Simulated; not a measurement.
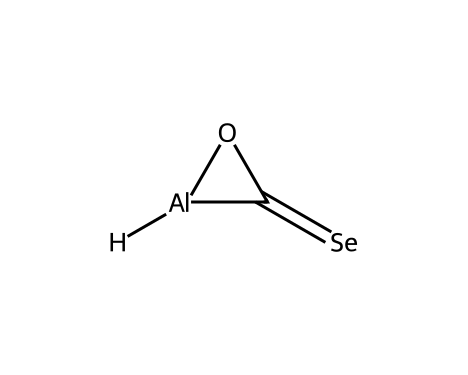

Question: Transcribe the drawing into SMILES.

Answer: [Se]=[C]1[O][AlH]1

Question: Give the formula, hydrogens included.

Answer: CHAlOSe.

Question: An optimisation with PBE0-D4/def2-TZVP gave a structure of which point group?

Answer: Cs.

The parts below concern this one geometry. Atoms keep their numbers from picture to picture. The computed structure is the end point of a PBE0-D4/def2-TZVP optimisation.

## Shape

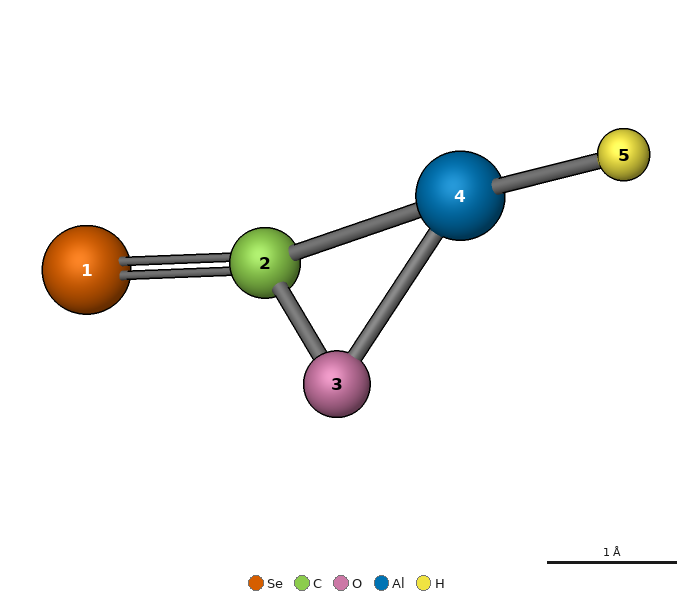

Give these bond angles: Se1–C2–O3, Se1–C2–Al4, O3–C2–Al4, C2–O3–Al4, C2–Al4–O3, C2–Al4–H5, O3–Al4–H5.

```csv
angle,degrees
Se1–C2–O3,131.1
Se1–C2–Al4,165.1
O3–C2–Al4,63.8
C2–O3–Al4,73.2
C2–Al4–O3,43.0
C2–Al4–H5,175.5
O3–Al4–H5,132.5
```

## Dipole moment

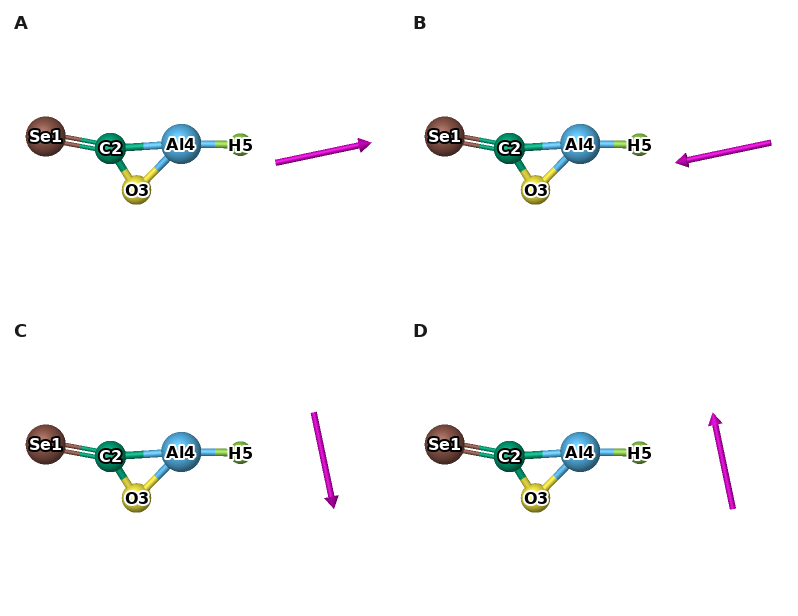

The same molecule four times, each with an arrow. Level of theory: RKS B3LYP-D4/def2-TZVPP.

Question: Which arrow points along the dipole moment, from the negative to the positive end?

Answer: A. The dipole moment is 4.71 D; it points from the side of Se1 to the side of H5 (the outermost atoms at the two ends).

## Vibrations

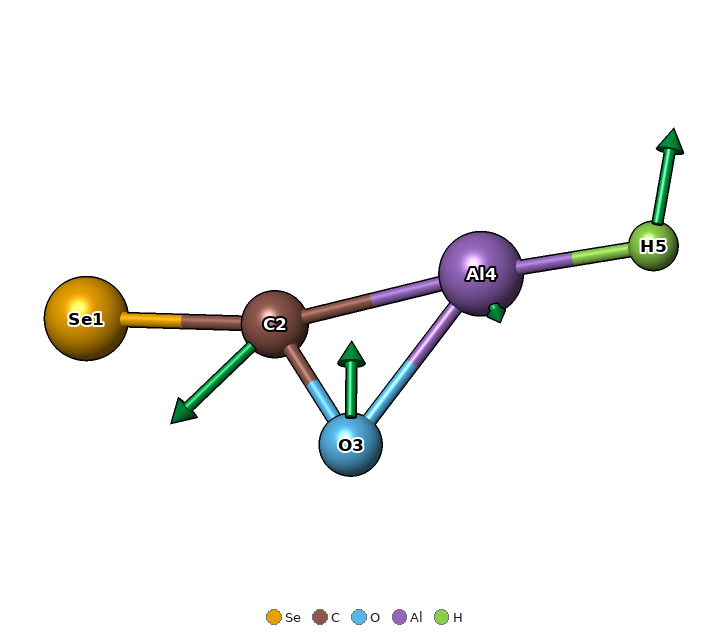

The arrows show one normal mode. Harmonic vibrations computed with RKS PBE0-D4/def2-TZVP at a stationary point of the same level.

Question: At what wavenumber does it lie?

Answer: 942 cm⁻¹; it is mode 7 of 9 counted from the lowest.

## Charges

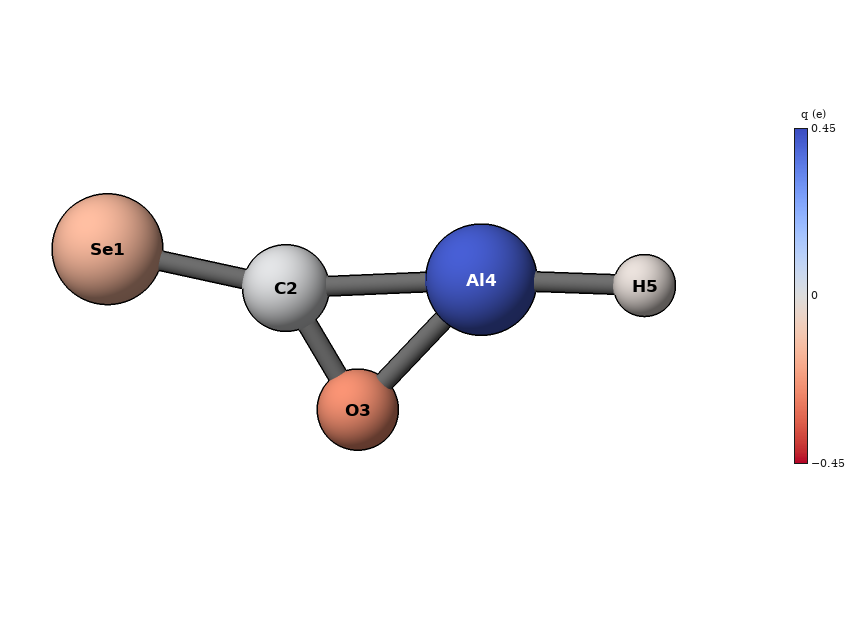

Atoms are coloured by their Mulliken charges. Method: RKS PBE0-D4/def2-TZVP.

Question: Which atom carries the highest charge (most positive or least negative)?

Answer: Al4 (0.41 e).

Question: And the lowest?

Answer: O3 (−0.25 e).

Give the Mulliken charges atom by atom.

| atom | value (e) |
| --- | --- |
| Se1 | −0.15 |
| C2 | 0.00 |
| O3 | −0.25 |
| Al4 | 0.41 |
| H5 | −0.02 |

Mulliken values depend strongly on the basis set and can even reverse the polarity of a bond.

Wall-clock times with 5 atoms in the input: B3LYP-D4/def2-TZVPP single point, 4 s; PBE0-D4/def2-TZVP relaxation, 31 s; PBE0-D4/def2-TZVP vibrational analysis, 81 s. They ran on 2 threads of Arm Neoverse V1. Launch command: `dft run in.yaml --threads 2 --pin off --events-out ev --progress --plain --max-ram 4352MiB`. The times give a sense of scale, and aren't a controlled comparison. The hosts were shared, so the times are rough. The program was a development build.
